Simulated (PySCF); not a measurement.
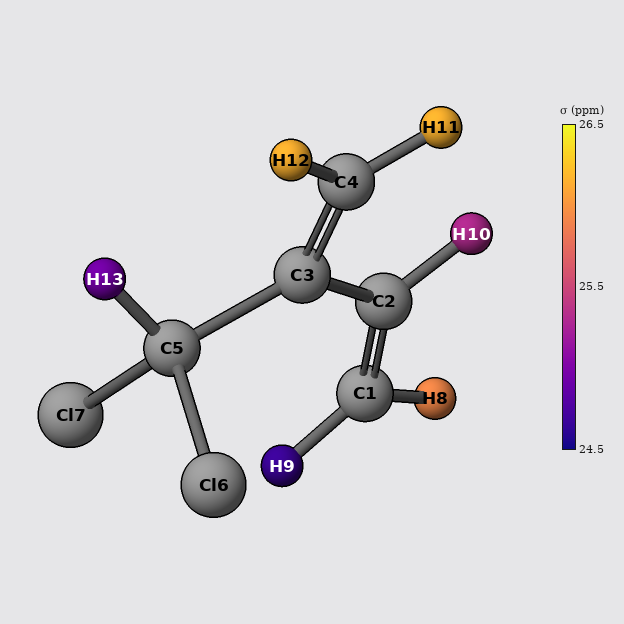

Atoms are coloured by their isotropic NMR shieldings (H only, the others grey). Geometry: an image of a reaction path computed with GFN2-xTB, not a minimum. Level of theory: GIAO PBE0/pcSseg-1 NMR shielding, non-relativistic, gas phase (PySCF 2.14.0).

List the isotropic NMR shieldings of the H atoms.

| atom | σ (ppm) |
| --- | --- |
| H8 | 25.92 |
| H9 | 24.68 |
| H10 | 25.31 |
| H11 | 26.17 |
| H12 | 26.16 |
| H13 | 24.96 |

Time and hardware: the PBE0/pcSseg-1 NMR shielding run behind this (13 atoms in its input) needed 23 s on one thread of Intel Xeon Platinum 8259CL, with a peak memory of 0.76 GiB. The host was shared with other jobs.
